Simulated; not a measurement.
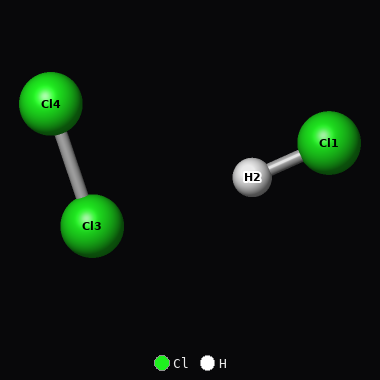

The system is the pair ClH···Cl₂; the picture shows the reference structure. 
- The turn is about an axis along (0.98, −0.21, 0.02) in the frame of the relaxed pair, normal to the line between the partners.
- First axis: distance Cl3···Cl1. Second axis: turn of Cl1, H2 about its own atom Cl1.
- The grid has 11 × 10 points.
- Points are written as (first, second).
- Energies: cm⁻¹, counted from the lowest grid point.
- The calculation used RKS PBE0-D4/def2-TZVPD.

Its coordinates:

```xyz
4

Cl    0.1605    0.4856   -2.2188
H     0.0004   -0.1283   -1.1031
Cl   -0.2599   -1.0628    1.2527
Cl    0.0990    0.7056    2.0691
```

Range: distance Cl3···Cl1 from 3.212 to 5.812 Å; turn of Cl1, H2 about its own atom Cl1 from −180 to 144°.

What will the energy surface look like?

The lowest grid point is at (3.933 Å, 0°). Some other grid points that lie below all their computed neighbours, which need not make them true minima: (3.694 Å, −180°) (270 cm⁻¹ higher). The highest grid point, (3.212 Å, −36°), lies 1560 cm⁻¹ above the lowest.

```tsv
second ↓, first →	3.212	3.316	3.486	3.694	3.933	4.198	4.484	4.791	5.115	5.456	5.812
144	735	558	398	330	333	372	421	465	500	525	543
108	1049	790	542	412	378	398	437	477	509	532	549
72	1072	802	542	405	370	392	433	475	508	532	549
36	1265	870	492	299	253	288	350	413	463	499	524
0	1345	755	236	14	0	85	197	299	379	438	480
−36	1560	1030	517	242	159	186	256	333	398	449	486
−72	907	636	383	263	249	294	357	416	463	498	523
−108	996	737	492	370	346	375	421	465	500	526	544
−144	721	545	388	325	332	375	425	470	505	530	547
−180	494	379	288	270	303	359	415	463	499	525	542
```

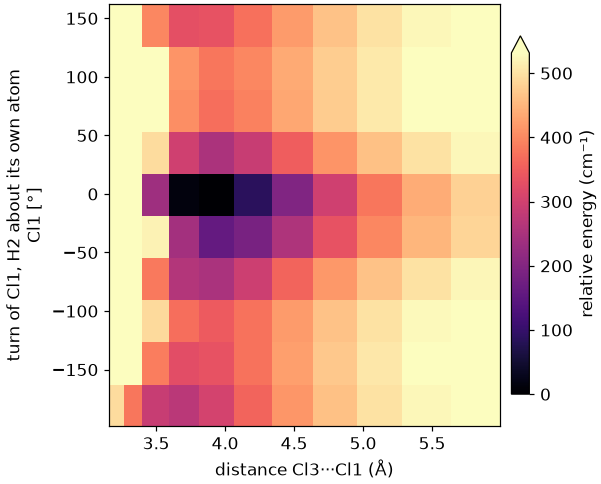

In the figure: one coloured cell a grid point, one colour for all values above the top of the scale.

Each point was launched as `dft run input.yaml --threads 1 --pin off --max-ram 2560MiB --backend cpu --events-out ev --progress --plain --runs-dir out`. Time for the 110 points that were run: 7.9 min on 1 thread of Arm Neoverse V2, on a shared host.
